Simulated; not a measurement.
Take the following structure.

```cif
data_structure
_symmetry_space_group_name_H-M 'P 1'
_symmetry_Int_Tables_number 1
_cell_length_a 5.3020
_cell_length_b 6.1902
_cell_length_c 6.6000
_cell_angle_alpha 88.198
_cell_angle_beta 89.832
_cell_angle_gamma 79.977
_cell_volume 213.20
loop_
_atom_site_label
_atom_site_type_symbol
_atom_site_symmetry_multiplicity
_atom_site_Wyckoff_symbol
_atom_site_fract_x
_atom_site_fract_y
_atom_site_fract_z
_atom_site_occupancy
Sc1 Sc 1 a 0.12341 0.68866 0.62162 1
Sc2 Sc 1 a 0.67043 0.46524 0.56855 1
Sc3 Sc 1 a 0.11744 0.30647 0.30017 1
Sc4 Sc 1 a 0.34853 0.29059 0.88688 1
Sc5 Sc 1 a 0.65301 0.00896 0.42281 1
Sc6 Sc 1 a 0.38945 0.68918 0.19843 1
Sn1 Sn 1 a 0.00000 0.00000 0.00000 1
Sn2 Sn 1 a 0.54032 0.84012 0.81297 1
B1 B 1 a 0.91151 0.71181 0.21953 1
B2 B 1 a 0.21835 0.06788 0.61024 1
```

**Work out the structure from the coordinates.**

The material is Sc3SnB. The atoms as placed leave only P1. The atoms show no order inside the cell. Atoms per cell: 10 (6 Sc, 2 Sn, 2 B).

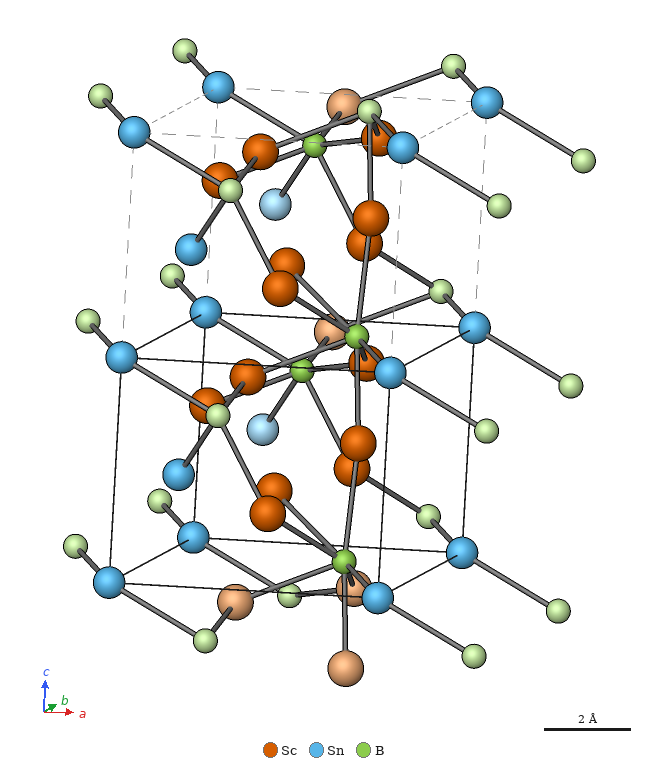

A ball-and-stick rendering, viewed slightly off an axis. The structure is repeated 1×1×2 times; solid lines mark one simulation cell. Bonded atoms from the next cells complete the picture, in fainter colours. Colours: scandium orange, tin blue, boron green.

Where the cell comes from: a made-up disordered cell. No relaxation was applied. It was the input of a calculation with the program.

At this level of theory the cell isn't at rest (force components up to 1.5 eV/Å), so its distances can differ from those at equilibrium, the more so the softer the solid.

Time and hardware: the run behind this (10 atoms in its input) took 69 s of wall time on 2 threads (processor not recorded). The program was a development build.
